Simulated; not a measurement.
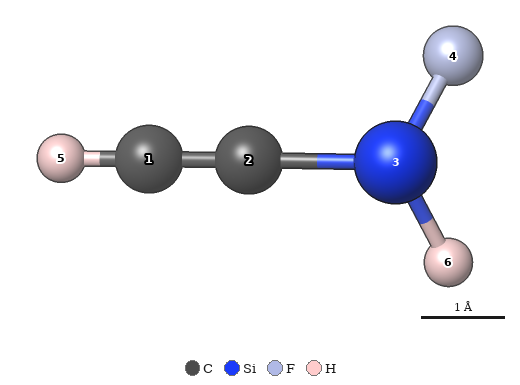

Fig. 1: The structure as given in the input (ball-and-stick view, seen on its broad side; atoms are numbered from 1 in the order of the input). Bond lengths as drawn: C–C 1.21 Å, C–H 1.07 Å, C–Si 1.81 Å, F–Si 1.60 Å and H–Si 1.48 Å.

## Geometry relaxation, with input and output: C₂H₂FSi

The run: geometry relaxation of C₂H₂FSi, multiplicity 2, SMILES C#C[SiH]F. Method and program: HF/6-31G*, UHF.

The geometry comes from this level: PBE0-D4/def2-TZVP. Figures and captions count atoms from 1; the log counts them from 0 in places.

## Input file
```yaml
basis:
  gaussian: {orbitals: "6-31G*"}
crystal:
  periodic: [false, false, false]
  atoms:
    - {symbol: C, position_ang: [0.118100, -0.680000, -1.605700]}
    - {symbol: C, position_ang: [0.120400, -0.213700, -0.490100]}
    - {symbol: Si, position_ang: [0.338300, 0.466700, 1.168800]}
    - {symbol: F, position_ang: [-0.478000, -0.412300, 2.226800]}
    - {symbol: H, position_ang: [0.100300, -1.089200, -2.590300]}
    - {symbol: H, position_ang: [-0.157100, 1.864400, 1.244300]}
magnetization: {spin_polarized: true, initial_magnetization: 1}
hamiltonian: {xc: hf}
relax: {f_tol: 0.002}
output: {orbitals: {seedname: orbitals}}
```

Launched with:
```bash
dft run job.yaml --threads 1 --pin off --max-ram 3480MiB --events-out events.jsonl --progress --plain --runs-dir runs
```

## The program's output
```
The last accepted step is kept in runs//last_step.txt (removed where the run ends without a failure and the disk answers)
Functional definition: HF
  name "HF"
  exchange = exact_x
  correlation = 0
704 factors; integrals over basis functions are off by at most 5.7e-4 eV
mean field evaluation 1: about -12656.3664 eV, gradient 2.2e1 eV
mean field evaluation 2: about -12656.3778 eV, gradient 2.2e1 eV
mean field evaluation 4: about -12659.0608 eV, gradient 2.6e0 eV
mean field evaluation 8: about -12659.1491 eV, gradient 2.0e-1 eV
mean field evaluation 16: about -12659.1623 eV, gradient 9.5e-3 eV
mean field evaluation 32: about -12659.1425 eV, gradient 4.0e-1 eV
mean field -12659.16232546 eV, -465.2156347722 hartree, gradient 4.5e-5 eV, S^2 0.836185; 0 other end points of the search recorded, 0 dependent functions left out
the calculation of the forces begins
reference -12659.16232546 eV, -465.2156347722 hartree; 19, 18 occupied and 49, 50 virtual orbitals, 704 factors
relax step   1: F+E_penalty+E_count = -12659.16232546 eV  Δ(F+E_penalty+E_count) = +0.000e0 eV  max|allowed force component| = 1.058e0 eV/Å  Δτ_max = 0.0000 Å  (90 SCF iters, accepted)
these checks for a lower state are left out or cut short: starts, cluster_reference, orbital_swaps, neighbouring_geometries, increment
704 factors; integrals over basis functions are off by at most 5.6e-4 eV
mean field -12659.17164315 eV, -465.2159771909 hartree, gradient 2.0e-5 eV, S^2 0.814430; 0 other end points of the search recorded, 0 dependent functions left out
the calculation of the forces begins
reference -12659.17164315 eV, -465.2159771909 hartree; 19, 18 occupied and 49, 50 virtual orbitals, 704 factors
relax step   2: F+E_penalty+E_count = -12659.17164315 eV  Δ(F+E_penalty+E_count) = -9.318e-3 eV  max|allowed force component| = 2.248e-1 eV/Å  Δτ_max = 0.0130 Å  (49 SCF iters, accepted)
these checks for a lower state are left out or cut short: starts, cluster_reference, orbital_swaps, neighbouring_geometries, increment
704 factors; integrals over basis functions are off by at most 5.6e-4 eV
mean field evaluation 64: about -12659.1725 eV, gradient 3.2e-5 eV
mean field -12659.17254607 eV, -465.2160103729 hartree, gradient 2.1e-5 eV, S^2 0.809865; 0 other end points of the search recorded, 0 dependent functions left out
the calculation of the forces begins
reference -12659.17254607 eV, -465.2160103729 hartree; 19, 18 occupied and 49, 50 virtual orbitals, 704 factors
relax step   3: F+E_penalty+E_count = -12659.17254607 eV  Δ(F+E_penalty+E_count) = -9.029e-4 eV  max|allowed force component| = 2.955e-2 eV/Å  Δτ_max = 0.0048 Å  (46 SCF iters, accepted)
these checks for a lower state are left out or cut short: starts, cluster_reference, orbital_swaps, neighbouring_geometries, increment
704 factors; integrals over basis functions are off by at most 5.6e-4 eV
mean field -12659.17261572 eV, -465.2160129324 hartree, gradient 1.4e-5 eV, S^2 0.809328; 0 other end points of the search recorded, 0 dependent functions left out
the calculation of the forces begins
reference -12659.17261572 eV, -465.2160129324 hartree; 19, 18 occupied and 49, 50 virtual orbitals, 704 factors
relax step   4: F+E_penalty+E_count = -12659.17261572 eV  Δ(F+E_penalty+E_count) = -6.965e-5 eV  max|allowed force component| = 1.830e-2 eV/Å  Δτ_max = 0.0021 Å  (48 SCF iters, accepted)
these checks for a lower state are left out or cut short: starts, cluster_reference, orbital_swaps, neighbouring_geometries, increment
704 factors; integrals over basis functions are off by at most 5.5e-4 eV
mean field -12659.17268936 eV, -465.2160156387 hartree, gradient 1.6e-5 eV, S^2 0.808133; 0 other end points of the search recorded, 0 dependent functions left out
the calculation of the forces begins
reference -12659.17268936 eV, -465.2160156387 hartree; 19, 18 occupied and 49, 50 virtual orbitals, 704 factors
relax step   5: F+E_penalty+E_count = -12659.17268936 eV  Δ(F+E_penalty+E_count) = -7.364e-5 eV  max|allowed force component| = 9.047e-3 eV/Å  Δτ_max = 0.0088 Å  (46 SCF iters, accepted)
these checks for a lower state are left out or cut short: starts, cluster_reference, orbital_swaps, neighbouring_geometries, increment
704 factors; integrals over basis functions are off by at most 5.6e-4 eV
mean field -12659.17265786 eV, -465.2160144810 hartree, gradient 1.3e-5 eV, S^2 0.808090; 0 other end points of the search recorded, 0 dependent functions left out
the calculation of the forces begins
reference -12659.17265786 eV, -465.2160144810 hartree; 19, 18 occupied and 49, 50 virtual orbitals, 704 factors
relax step   6: F+E_penalty+E_count = -12659.17265786 eV  Δ(F+E_penalty+E_count) = +3.150e-5 eV  max|allowed force component| = 2.952e-2 eV/Å  Δτ_max = 0.0039 Å  (48 SCF iters, rejected (line search))
these checks for a lower state are left out or cut short: starts, cluster_reference, orbital_swaps, neighbouring_geometries, increment
704 factors; integrals over basis functions are off by at most 5.5e-4 eV
mean field evaluation 96: about -12659.1727 eV, gradient 2.5e-5 eV
mean field -12659.17270544 eV, -465.2160162294 hartree, gradient 1.3e-5 eV, S^2 0.808021; 0 other end points of the search recorded, 0 dependent functions left out
the calculation of the forces begins
reference -12659.17270544 eV, -465.2160162294 hartree; 19, 18 occupied and 49, 50 virtual orbitals, 704 factors
relax step   7: F+E_penalty+E_count = -12659.17270544 eV  Δ(F+E_penalty+E_count) = -1.607e-5 eV  max|allowed force component| = 7.005e-3 eV/Å  Δτ_max = 0.0020 Å  (48 SCF iters, accepted)
these checks for a lower state are left out or cut short: starts, cluster_reference, orbital_swaps, neighbouring_geometries, increment
704 factors; integrals over basis functions are off by at most 5.5e-4 eV
mean field -12659.17270877 eV, -465.2160163517 hartree, gradient 1.3e-5 eV, S^2 0.808040; 0 other end points of the search recorded, 0 dependent functions left out
the calculation of the forces begins
reference -12659.17270877 eV, -465.2160163517 hartree; 19, 18 occupied and 49, 50 virtual orbitals, 704 factors
relax step   8: F+E_penalty+E_count = -12659.17270877 eV  Δ(F+E_penalty+E_count) = -3.330e-6 eV  max|allowed force component| = 1.194e-3 eV/Å  Δτ_max = 0.0009 Å  (47 SCF iters, accepted)
704 factors; integrals over basis functions are off by at most 5.5e-4 eV
mean field evaluation 128: about -12658.4796 eV, gradient 4.3e0 eV
mean field evaluation 160: about -12659.1503 eV, gradient 4.2e-1 eV
```

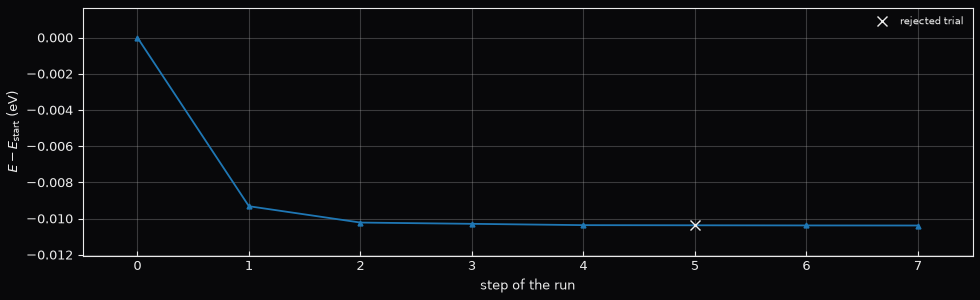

Fig. 2: Progress of the relaxation, step by step (the first geometry is step 0 here and step 1 in the log).

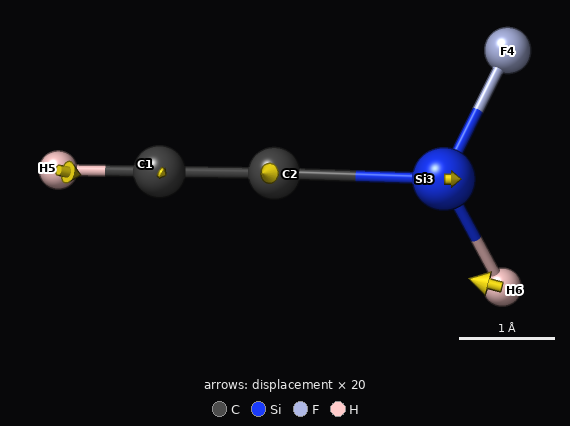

Fig. 3: The starting structure with the displacements as yellow arrows, magnified 20 times (ball-and-stick view, seen on its broad side). The two geometries are laid on each other by the best rigid fit. The energy falls by 0.010 eV in 7 geometry steps. Largest force component: 1.1 eV/Å at the start, 0.0012 eV/Å at the end. The line search rejected the trial step at point 5 (counted from 0) and went back. H6 moves most after the best rigid fit: 0.019 Å. By element the largest moves are H 0.019 Å, C 0.013 Å, Si 0.010 Å, F 0.003 Å. Among the contacts that change: Si3–H6 1.485 → 1.471 Å, C2–Si3 1.806 → 1.820 Å, C1–C2 1.209 → 1.199 Å, C1–H5 1.066 → 1.058 Å. (Atoms are counted from 1 in the order of the input.)

```
mean field -12659.17270877 eV, -465.2160163517 hartree, gradient 1.3e-5 eV, S^2 0.808040; 1 other end points of the search recorded, 0 dependent functions left out
the calculation of the forces begins
reference -12659.17270877 eV, -465.2160163517 hartree; 19, 18 occupied and 49, 50 virtual orbitals, 704 factors
Total energy: -12659.17270877 eV, -465.2160163517 hartree
Atom 0 at     0.119251    -0.676772    -1.602824 Å, force    -0.000043    -0.000258     0.000026 eV/Å
Atom 1 at     0.131391    -0.218155    -0.494678 Å, force     0.000210     0.000359    -0.000052 eV/Å
Atom 2 at     0.338123     0.470300     1.177667 Å, force     0.000618     0.001194    -0.000883 eV/Å
Atom 3 at    -0.480224    -0.412452     2.225301 Å, force    -0.000745    -0.000545     0.000651 eV/Å
Atom 4 at     0.092058    -1.080535    -2.580852 Å, force    -0.000101     0.000011     0.000109 eV/Å
Atom 5 at    -0.158599     1.853514     1.229187 Å, force     0.000061    -0.000761     0.000149 eV/Å
Dipole moment:     0.194047     0.094259    -0.347437 e Å
```

## Trajectory as extended XYZ (Å, eV, eV/Å), 8 frames, from step=1 to step=8
```
6
Properties=species:S:1:pos:R:3:forces:R:3 step=1 energy=-12659.16232
C     0.1181   -0.6800   -1.6057    0.0060   0.2058   0.4818
C     0.1204   -0.2137   -0.4901   -0.0439  -0.4272  -1.0585
Si    0.3383    0.4667    1.1688   -0.1433   0.3130   0.4044
F    -0.4780   -0.4123    2.2268    0.0739   0.0459  -0.0861
H     0.1003   -1.0892   -2.5903   -0.0012   0.1279   0.3112
H    -0.1571    1.8644    1.2443    0.1084  -0.2653  -0.0527
6
Properties=species:S:1:pos:R:3:forces:R:3 step=2 energy=-12659.17164
C     0.1179   -0.6770   -1.6026   -0.0052   0.0165   0.0264
C     0.1193   -0.2137   -0.4949   -0.0053  -0.1016  -0.2248
Si    0.3364    0.4683    1.1707   -0.0420   0.0764   0.2170
F    -0.4771   -0.4131    2.2267    0.0390   0.0357  -0.0574
H     0.1004   -1.0843   -2.5809   -0.0050   0.0223   0.0521
H    -0.1549    1.8557    1.2349    0.0184  -0.0494  -0.0133
6
Properties=species:S:1:pos:R:3:forces:R:3 step=3 energy=-12659.17255
C     0.1183   -0.6773   -1.6041   -0.0066   0.0071   0.0052
C     0.1212   -0.2152   -0.4971    0.0193  -0.0090   0.0042
Si    0.3372    0.4700    1.1751   -0.0261  -0.0181   0.0296
F    -0.4779   -0.4121    2.2274    0.0187   0.0162  -0.0270
H     0.0988   -1.0834   -2.5811   -0.0048  -0.0031  -0.0089
H    -0.1557    1.8539    1.2335   -0.0005   0.0069  -0.0030
6
Properties=species:S:1:pos:R:3:forces:R:3 step=4 energy=-12659.17262
C     0.1187   -0.6773   -1.6037   -0.0074   0.0030  -0.0035
C     0.1231   -0.2159   -0.4965    0.0183  -0.0021   0.0124
Si    0.3373    0.4701    1.1760   -0.0107  -0.0073   0.0027
F    -0.4782   -0.4123    2.2265    0.0041   0.0042  -0.0068
H     0.0974   -1.0827   -2.5811   -0.0029  -0.0015  -0.0036
H    -0.1562    1.8541    1.2326   -0.0014   0.0037  -0.0012
6
Properties=species:S:1:pos:R:3:forces:R:3 step=5 energy=-12659.17269
C     0.1190   -0.6762   -1.6026    0.0013   0.0017   0.0055
C     0.1312   -0.2185   -0.4940    0.0037  -0.0090  -0.0074
Si    0.3387    0.4695    1.1782   -0.0077   0.0036  -0.0019
F    -0.4803   -0.4120    2.2264    0.0019  -0.0008  -0.0005
H     0.0923   -1.0792   -2.5808   -0.0015  -0.0010  -0.0029
H    -0.1589    1.8523    1.2266    0.0022   0.0056   0.0072
6
Properties=species:S:1:pos:R:3:forces:R:3 step=6 energy=-12659.17266 accepted=F
C     0.1196   -0.6771   -1.6032    0.0002  -0.0010   0.0017
C     0.1321   -0.2195   -0.4946   -0.0121   0.0082   0.0006
Si    0.3362    0.4706    1.1773    0.0295  -0.0031   0.0043
F    -0.4797   -0.4127    2.2262   -0.0090   0.0030  -0.0029
H     0.0919   -1.0801   -2.5815    0.0016  -0.0006   0.0002
H    -0.1580    1.8547    1.2296   -0.0102  -0.0064  -0.0040
6
Properties=species:S:1:pos:R:3:forces:R:3 step=7 energy=-12659.17271
C     0.1192   -0.6766   -1.6029    0.0004   0.0004   0.0021
C     0.1314   -0.2184   -0.4946    0.0009  -0.0023   0.0009
Si    0.3383    0.4699    1.1779   -0.0013   0.0070  -0.0058
F    -0.4803   -0.4120    2.2260   -0.0018  -0.0040   0.0016
H     0.0921   -1.0801   -2.5810   -0.0004  -0.0001  -0.0006
H    -0.1588    1.8530    1.2284    0.0022  -0.0009   0.0018
6
Properties=species:S:1:pos:R:3:forces:R:3 step=8 energy=-12659.17271
C     0.1193   -0.6768   -1.6028    0.0000  -0.0003   0.0000
C     0.1314   -0.2182   -0.4947    0.0002   0.0004  -0.0001
Si    0.3381    0.4703    1.1777    0.0006   0.0012  -0.0009
F    -0.4802   -0.4125    2.2253   -0.0007  -0.0005   0.0007
H     0.0921   -1.0805   -2.5809   -0.0001   0.0000   0.0001
H    -0.1586    1.8535    1.2292    0.0001  -0.0008   0.0001
```

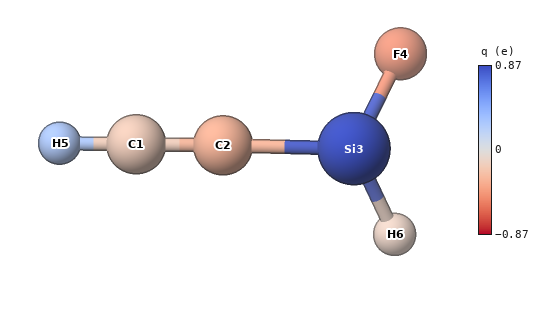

Fig. 4: Mulliken charges, as the colour of each atom (ball-and-stick view, seen at a tilt; atoms are numbered from 1 in the order of the input; Mulliken charges depend strongly on the basis). By element: C −0.32 to −0.17, Si +0.83, F −0.50 and H −0.14 to +0.29 e.

## Key numbers

| quantity | value |
| --- | --- |
| outcome | converged |
| total energy | −465.216016 hartree |
| basis functions | 68 |
| largest force | 0.002 eV/Å |
| ⟨S²⟩ | 0.808 |
| SCF solution under orbital rotations | stable |
| HOMO (either spin) | −9.31 eV |
| LUMO (either spin) | 1.27 eV |
| dipole moment | 1.96 D |
| hardware | 1 thread of Arm Neoverse V2, 112 GiB of memory available, shared host |
| wall time | 14 s |
| peak memory | 0.13 GiB |
